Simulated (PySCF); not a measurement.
**C4H3F3OSi (SMILES C#C[SiH2]C(=O)C(F)(F)F): density, localisation and related maps**

Input file:

```
{"job": {"kind": "uv", "xc": "PBE0", "basis": "def2-SVPD", "nstates": 8, "ntriplets": 3}, "charge": 0, "multiplicity": 1}
C      2.523293    -0.196884    -1.077934
C      1.793711     0.072103    -0.159380
Si     0.648254     0.470809     1.228678
C     -1.012594     0.911701     0.347221
O     -1.586663     1.961097     0.433605
C     -1.610302    -0.216668    -0.525868
F     -2.866894    -0.002979    -0.914224
F     -0.872468    -0.402260    -1.632470
F     -1.593719    -1.382364     0.146932
H      3.159705    -0.431380    -1.882575
H      0.388002    -0.700914     2.063392
H      1.030872     1.681775     1.946597
```

Run with:

```sh
OMP_NUM_THREADS=1 python probes_run.py task.json out
```

Geometry: GFN2-xTB.

Computed with PySCF 2.14.0, PBE0/def2-SVPD, SCF density, gas phase.

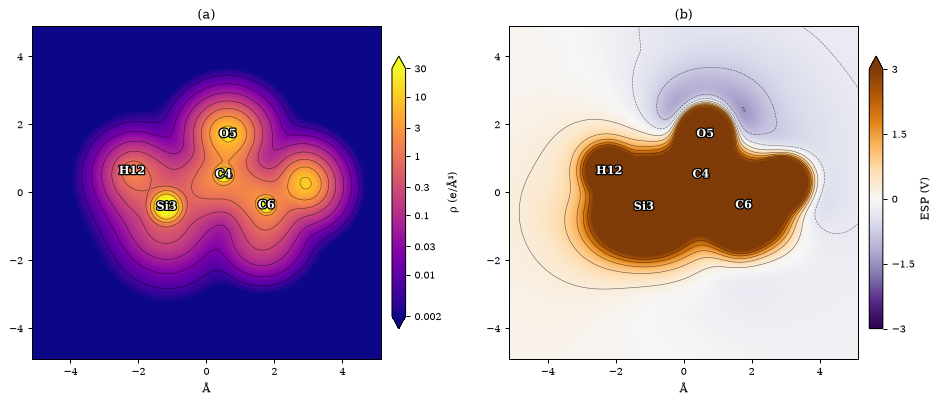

Figure 1. (a) electron density; (b) electrostatic potential on the plane of atoms Si3, C4 and C6.

Describe what can be read from this map.

- Atoms in the plane: Si, C, O and H.
- C–O (1.20 Å): ρ at the midpoint is about 3.4 e/Å³.
- C–Si (1.93 Å): ρ is about 0.91 e/Å³ halfway.
- Si–H (1.46 Å): ρ at the midpoint is about 0.81 e/Å³.
- In this plane, outside the dense part of the molecule, the potential is most negative (−1.4 V) near O5.

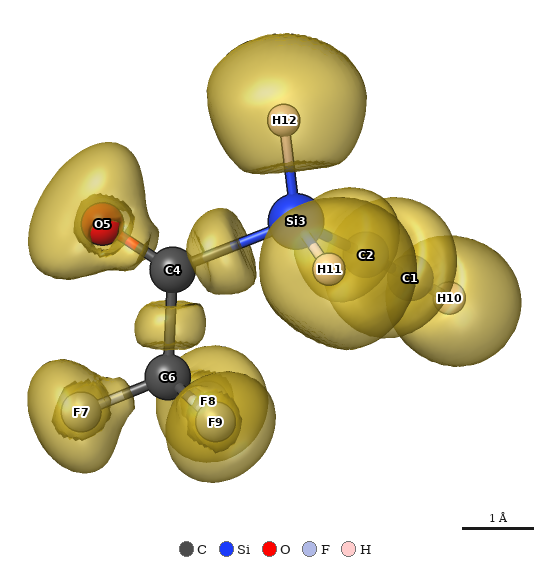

Figure 2. Isosurface of the ELF at 0.75 (yellow), seen at an oblique angle. Only the valence region is drawn (cores and ρ < 0.01 e/Å³ removed).

Identify the bonds, lone pairs and shells in this picture.

The ELF exceeds this value in two regions between bonded C–C atoms (shared pairs), two regions between bonded C–Si atoms (shared pairs), three regions around hydrogen nuclei, three regions on F in which the atom's valence shell and bonds are merged and one region on O in which the atom's valence shell and bonds are merged. Along the contacts the grid gives the following. C–O (1.20 Å): the ELF peaks at about 0.85 between the atoms: a short, multiple covalent bond. C–C (1.20 Å): the ELF peaks at about 0.85 between the atoms (a short, multiple covalent bond).

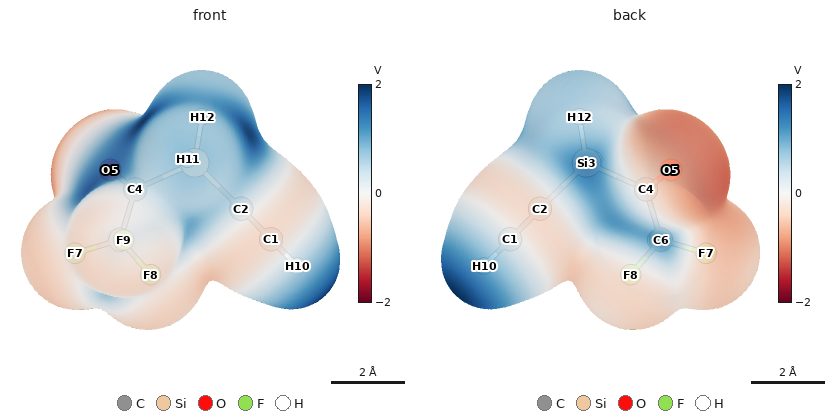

Figure 3. The molecular electrostatic potential painted on the density surface at 0.002 e/bohr³, seen from the front and from behind; the colour scale runs from red (negative) to blue (positive).

Describe the electrostatic potential map.

The most negative region (about −1.2 V, or −28 kcal/mol for a unit charge) lies over O5, the most positive (about +1.9 V, or +44 kcal/mol for a unit charge) over Si3 and H10. O5 is a likely acceptor of a hydrogen bond.

What dipole moment does the calculation give?

Its dipole moment is 2.82 D.

Timing: the TDDFT PBE0/def2-SVPD run behind this (12 atoms in its input) took 2 min of wall time on one thread of Intel Xeon at 2.5 GHz, with a peak memory of 0.86 GiB. The host was shared, so the time is rough.
